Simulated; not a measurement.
# B3Ru2: what a guessed cell relaxes into

The task: take a trial cell of B3Ru2 to zero force and stress.

Program: an electronic-structure code. Level of theory: DFT PBE, scalar-relativistic, plane waves, PAW. These are calculated values, not measurements.

## 1. Starting point

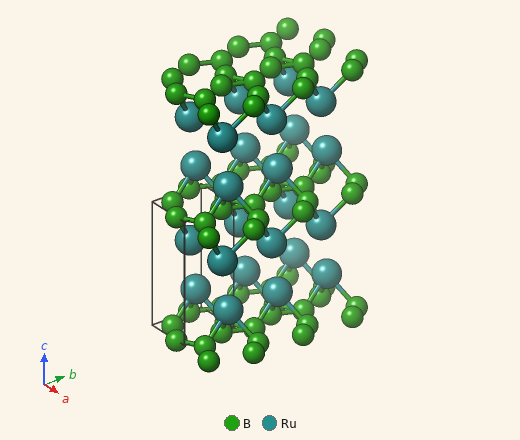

Start, viewed slightly off an axis; boron green, ruthenium teal. 2×3×2 cells are drawn. Atoms on the faces are drawn again on the opposite ones.

As a file:

```
B Ru
1.0
     3.20176    0.00000    0.00000
    -1.60088    2.77281    0.00000
     0.00000    0.00000    4.98976
B Ru
3 2
Direct
  0.25000 0.25000 0.00000
  0.75000 0.00000 0.00000
  0.00000 0.75000 0.00000
  0.33333 0.66667 0.25000
  0.66667 0.33333 0.75000
```

A structure generator made this guess: species swapped into a database cell of Pr2O3 (P321, No. 150), with Ru on the Pr sites and B on the O sites. Its size is a rough estimate.

## 2. The guess as it stands, on a coarse mesh

Contents of input.yaml:

```yaml
crystal:
  lattice:
    - [3.20175981, 0.0, 0.0]
    - [-1.6008799, 2.77280533, 0.0]
    - [0.0, 0.0, 4.98975565]
  atoms:
    - { symbol: B, position: [0.24999999, 0.24999999, 0.0] }
    - { symbol: B, position: [0.75000001, 0.0, 0.0] }
    - { symbol: B, position: [0.0, 0.75000001, 0.0] }
    - { symbol: Ru, position: [0.33333333, 0.66666667, 0.25] }
    - { symbol: Ru, position: [0.66666667, 0.33333333, 0.75] }
basis:
  ecutwfc: 420
kpoints:
  mp_grid: { grid: [6, 6, 4] }
hamiltonian:
  xc: pbe
scf:
  occupations: { method: gaussian, width: 0.1 }
  lower_state_search: "off"
output:
  forces: true
  stress: true
  eigenvalues: true
```

Started as:

```sh
> dft run input.yaml --threads 1 --pin off --max-ram 2560MiB --backend cpu --events-out ev --progress --plain --runs-dir out
```

The log of the run, shortened:

```text
[...]
SCF converged after 7 iterations
Free energy (F): -12211.207731 eV
[...]
E sigma→0 (E₀):  -12211.202031 eV
Entropy (-TS):   -0.011399 eV (-2.280 meV/atom)
Fermi energy:    19.126066 eV
[...]
--- Forces (eV/Å), atoms counted from 1 ---
  atom   1  B      3.33565376     5.77752177     0.00000000
  atom   2  B     -6.67130751     0.00000001    -0.00000000
  atom   3  B      3.33565375    -5.77752178     0.00000000
  atom   4  Ru     0.00000000    -0.00000000    17.71556228
  atom   5  Ru    -0.00000000     0.00000000   -17.71556228
[...]
--- Stress (GPa, compression-positive) ---
      146.859199       0.000000       0.000000
        0.000000     146.859199      -0.000000
        0.000000      -0.000000     159.663606
  P = ⅓ Tr σ = 151.1273 GPa (1511.273 kbar)
--- Band table (eV; the first three rows and the last of 24) ---
  k-point 0: bands = ["-53.2266", "-53.1966", "-23.8906", "-23.5939", "-23.3432", "-23.3432", "-23.2757", "-23.2757", "3.8398", "10.2475", "11.5394", "11.9067", "11.9067", "14.4392", "14.4392", "15.1999", "15.1999", "15.8246", "17.5007", "17.5007", "17.5457", "18.6017", "23.3761", [...]
[...]
```

Run time: 5.5 s. Hardware: 1 thread of Intel Xeon at 2.50GHz (Skylake/Cascade Lake), shared host; peak memory 0.34 GiB.

From the probe: pressure 151.1 GPa, largest force 17.72 eV/Å, gap on this mesh none (metal). A cheap, loose relaxation comes first.

(Continued in part 2 of 3.)
